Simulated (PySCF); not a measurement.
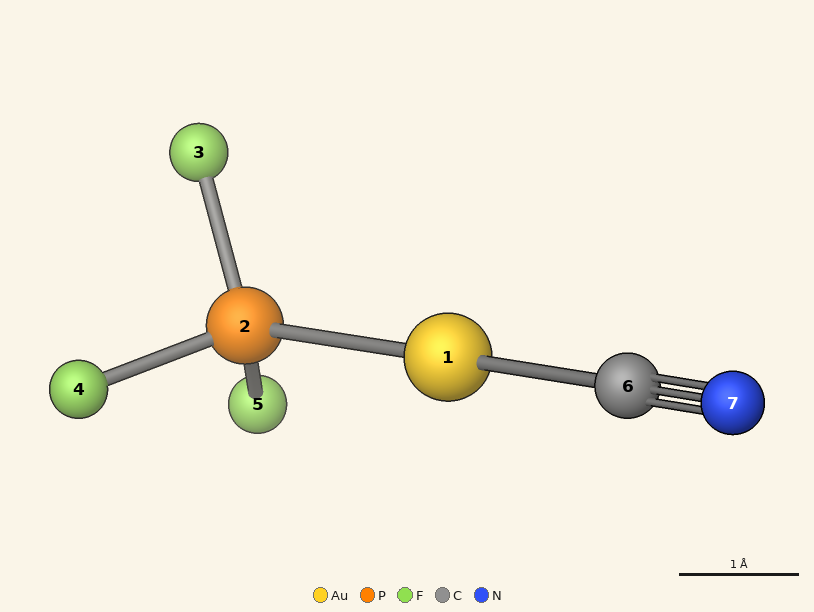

Orthographic view. Distant atoms are faded towards the background colour. The species is neutral and a spin singlet. Computed geometry: PBE0-D3(BJ)/def2-SVP optimisation. No frequency run is at hand to confirm it as a minimum.

Write a Z-matrix (Å, degrees) in the order of the atom numbers, with these reference atoms: 2 to 1; 3 to 2, 1; 4 to 2, 3, 1; 5 to 2, 4, 3; 6 to 1, 4, 2; 7 to 6, 4, 2.

```
Au 
P    1   2.247
F    2   1.569   1   117.9
F    2   1.569   3    99.9   1   128.7
F    2   1.569   4    99.8   3  -102.1
C    1   1.990   4   154.8   2  -179.9
N    6   1.163   4   164.4   2  -178.6
```

The PBE0-D3(BJ)/def2-SVP geometry optimisation behind this (7 atoms in its input) took 52 s on one thread (processor not recorded).
